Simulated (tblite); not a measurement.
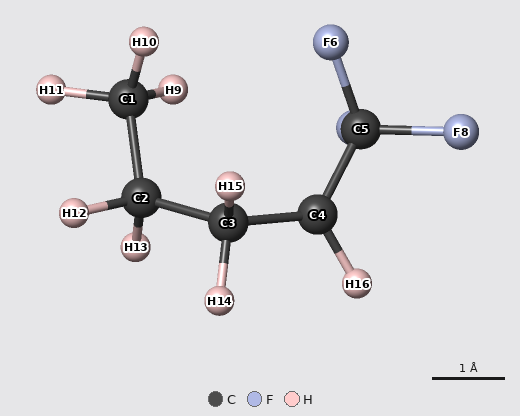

C5H8F3 (multiplicity 2), before the relaxation. The picture is a ball-and-stick view, seen at a tilt.

These are results of tblite, GFN2-xTB geometry optimisation, gas phase, not measurements.

```xyz
16

C     1.4736    0.8367    0.4084
C     1.2082   -0.5994    0.1269
C     0.0605   -0.9905   -0.6985
C    -1.2407   -0.6281   -0.1889
C    -1.7716    0.6940    0.0102
F    -1.1715    1.7457   -0.6105
F    -1.8396    0.9915    1.3662
F    -3.1292    0.7236   -0.4059
H     0.7687    1.2044    1.1487
H     1.4347    1.4873   -0.4940
H     2.5114    0.9504    0.8633
H     2.1825   -1.0055   -0.2651
H     1.1042   -1.0867    1.1666
H     0.1021   -2.1290   -0.7666
H     0.2130   -0.7073   -1.7953
H    -1.9138   -1.4782    0.1232
```

Predict the outcome.

Answer. The energy falls by 67.3 kJ/mol in 96 geometry steps. The largest moves after the best rigid fit, 0.92 Å, are those of F6 and H16. By element the largest moves are H 0.92 Å, F 0.91 Å, C 0.29 Å. Some distances before and after: C2–C3 1.467 → 1.549 Å, C5–F8 1.420 → 1.354 Å, C2–H13 1.153 → 1.091 Å, C4–H16 1.128 → 1.076 Å. Bond angles that change, for instance: C1–C2–C3 120.2° → 111.5°, H14–C3–H15 100.7° → 108.8°, C4–C5–F6 119.0° → 114.1°. Among other motions, groups turn about C3–C4 by about 50°. Cost: 0.56 s on 1 thread of Arm Neoverse V1, with other jobs on the host.

The structure at the end:

```xyz
16

C     1.5976    0.6964    0.5894
C     1.3330   -0.7297    0.1303
C     0.0542   -0.8174   -0.7398
C    -1.1649   -0.5501    0.0309
C    -2.0001    0.6450   -0.1660
F    -1.6878    1.3559   -1.2572
F    -1.9271    1.5179    0.8780
F    -3.3166    0.3472   -0.2675
H     0.7876    1.0569    1.2187
H     1.6902    1.3632   -0.2649
H     2.5228    0.7402    1.1594
H     2.1727   -1.0883   -0.4667
H     1.2220   -1.3863    0.9943
H     0.0106   -1.8402   -1.1324
H     0.1417   -0.1238   -1.5767
H    -1.4434   -1.1781    0.8588
```

After the run, drawn alike:

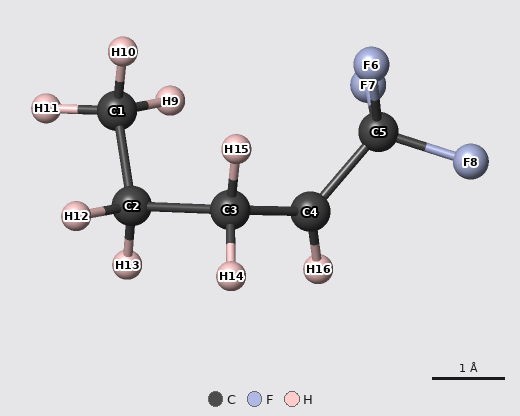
